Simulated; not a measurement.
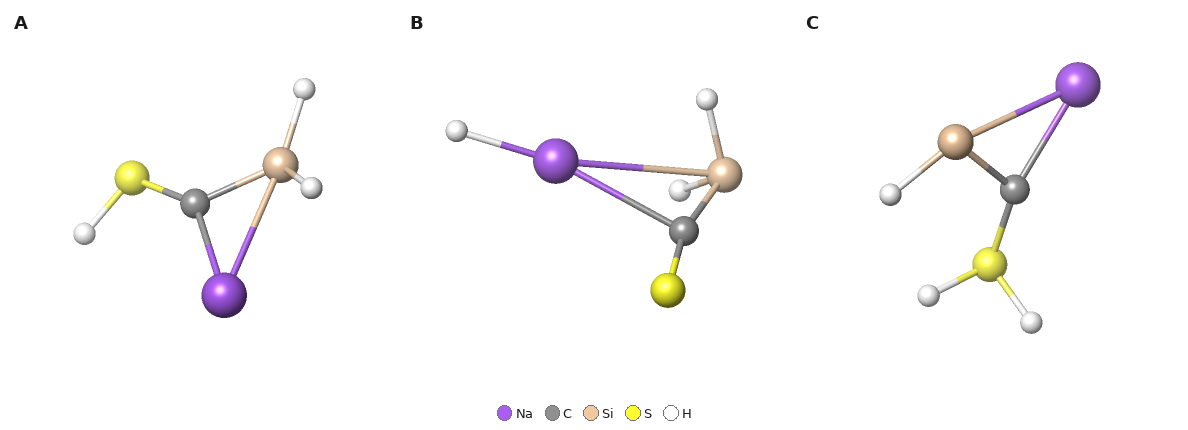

3 stationary structures of one formula. Geometries: PBE-D4/def2-SVP. Electronic energies: PBE-D4/def2-SVP, without zero-point energy. No frequency run is at hand to confirm each as a minimum. Each is one conformer, not always the lowest.

Which structure is the most stable?

Answer. A is lowest (C1); B lies 1.220 eV above it, C lies 1.542 eV above it (C1).

Timing: 3 timed runs behind this (inputs of 7 atoms) took 7.5 to 17 s of wall time each, on 2 threads of AMD EPYC 9R45. The hosts were shared with other jobs. The program was a development build.
